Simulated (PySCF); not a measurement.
```xyz
27
charge 0, multiplicity 1
Si   -0.0049   -0.0017    0.0006
N    -0.0121   -0.0029    2.0060
C     0.8432    0.7760    2.6808
C     0.8669    0.8013    4.0674
C    -0.0230   -0.0045    4.7718
C    -0.9073   -0.8095    4.0595
C    -0.8728   -0.7825    2.6731
H     1.5142    1.3834    2.0725
H     1.5796    1.4495    4.5788
H    -0.0274   -0.0051    5.8644
H    -1.6238   -1.4585    4.5645
H    -1.5390   -1.3891    2.0588
N     0.0017   -0.0008   -2.0047
C    -0.7704    0.8627   -2.6772
C    -0.7919    0.8928   -4.0637
C     0.0105    0.0016   -4.7703
C     0.8083   -0.8909   -4.0602
C     0.7780   -0.8630   -2.6737
H    -1.3756    1.5339   -2.0671
H    -1.4351    1.6114   -4.5734
H     0.0140    0.0025   -5.8629
H     1.4545   -1.6088   -4.5669
H     1.3793   -1.5355   -2.0611
Cl    2.1788   -0.1021    0.0059
Cl   -2.1884    0.0980   -0.0094
Cl    0.0949    2.1826    0.0053
Cl   -0.1048   -2.1866    0.0014
```

What structure does this define?

The molecule is C₁₀H₁₀Cl₄N₂Si. This geometry has D2d symmetry. Coordination: 1 Si octahedral; 2 N trigonal planar; 10 C trigonal planar.

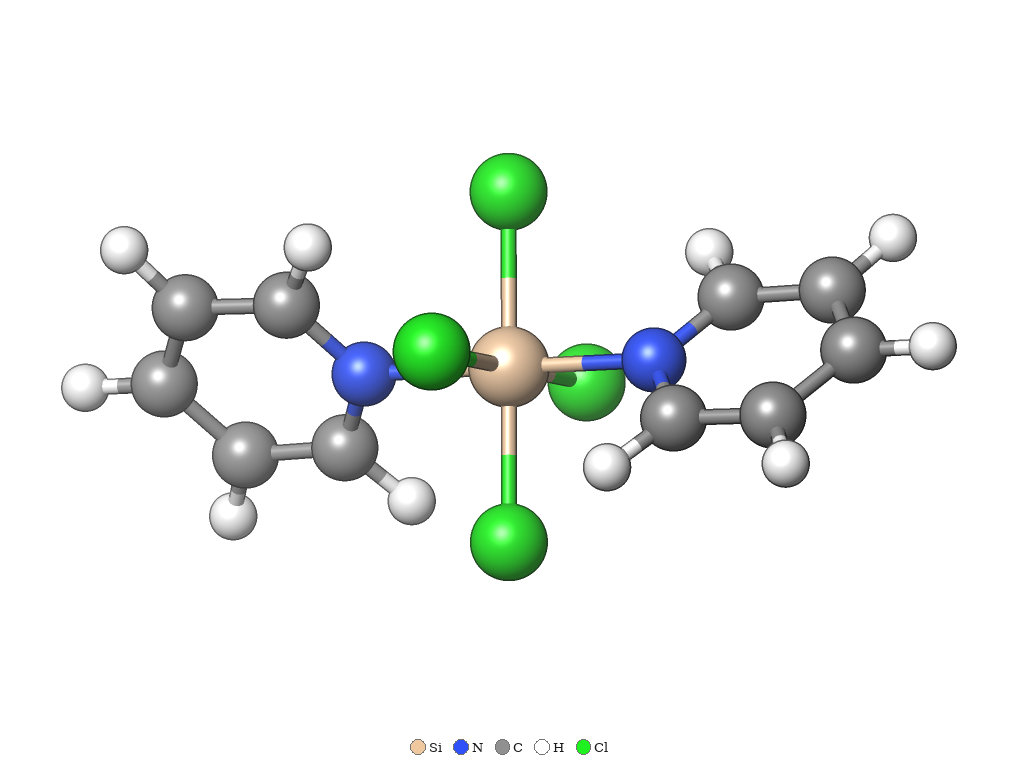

Figure drawn from computed geometries.

Run time: the PBE0/pcSseg-1 NMR shielding run behind this (27 atoms in its input) needed 2.1 min of wall time on 2 threads of Intel Xeon 6975P-C, with a peak memory of 3.3 GiB. The host was shared with other jobs, which can slow a run.
